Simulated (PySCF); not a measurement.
# C5H7BOSi: what the fields show

```csv
atom,x (Å),y (Å),z (Å)
B,0.5029,2.1493,1.0063
Si,0.4441,0.3678,0.2340
C,1.5836,-0.0193,-1.1848
C,2.3257,-0.2510,-2.1037
C,0.2655,-1.2530,1.3015
O,-1.0630,-1.5109,0.8171
C,-1.2558,-0.4791,-0.0657
C,-2.3451,-0.2924,-0.7960
H,0.2761,2.3589,2.1334
H,0.7347,3.0694,0.3241
H,2.9681,-0.4629,-2.9102
H,0.2399,-1.1454,2.3885
H,0.9151,-2.0946,1.0534
H,-3.1770,-0.9760,-0.7579
H,-2.4193,0.5472,-1.4619
```

Geometry: GFN2-xTB.

Method: PySCF 2.14.0, PBE0/def2-SVPD, SCF density, gas phase.

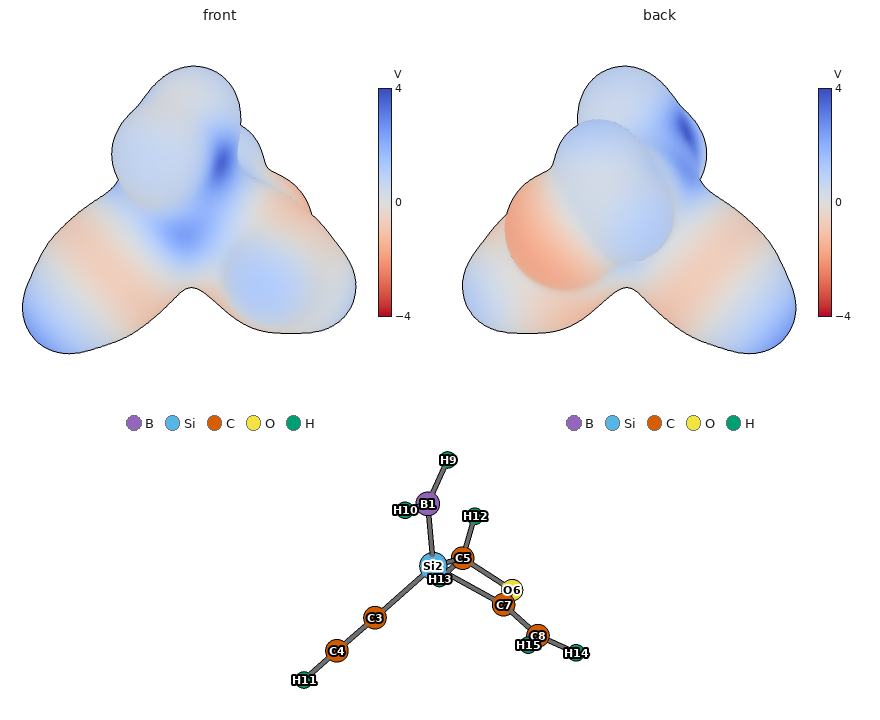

Figure 1. The molecular electrostatic potential painted on the density surface at 0.004 e/bohr³, seen from the front and from behind; red is negative and blue positive. The bare structure is drawn below in the same view.

Describe the electrostatic potential map.

The most negative region (about −1.6 V) lies over O6, the most positive (about +3.3 V) over B1. O6 is a likely acceptor of a hydrogen bond.

What dipole moment does the calculation give?

Its dipole moment is 2.23 D.

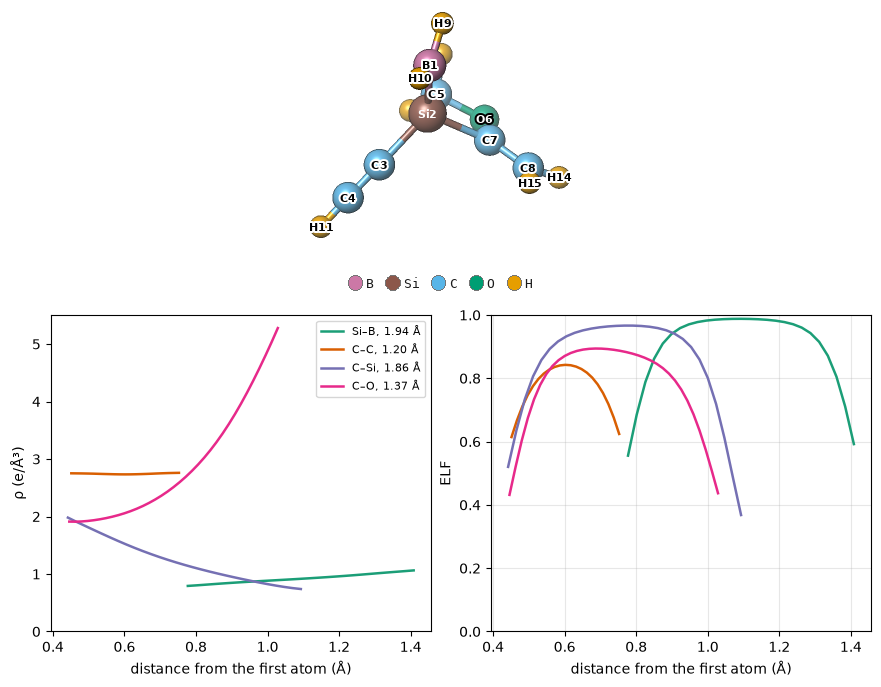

Figure 2. Electron density and ELF along straight lines between neighbouring atoms. The curves leave out the atomic cores. The structure is drawn too.

What can be read from the curves?

Si–B (1.94 Å): ρ is about 0.87 e/Å³ halfway; the ELF peaks at about 1 between the atoms: a covalent bond.
C–C (1.20 Å): ρ is about 2.7 e/Å³ halfway; the ELF peaks at about 0.85 between the atoms (a short, multiple covalent bond).
C–Si (1.86 Å): the density is about 0.91 e/Å³ at the midpoint; the ELF peaks at about 0.95 between the atoms, as expected for a shared electron pair.
C–O (1.37 Å): the density is about 2.3 e/Å³ at the midpoint, with its minimum of 1.9 e/Å³ about 0.5 Å from C; the ELF peaks at about 0.90 between the atoms: a shared but strongly polarised pair.

Timing: the TDDFT PBE0/def2-SVPD run behind this (15 atoms in its input) took 2.9 min of wall time on one thread of Intel Xeon at 2.5 GHz, with a peak memory of 0.82 GiB. The host was shared with other jobs.
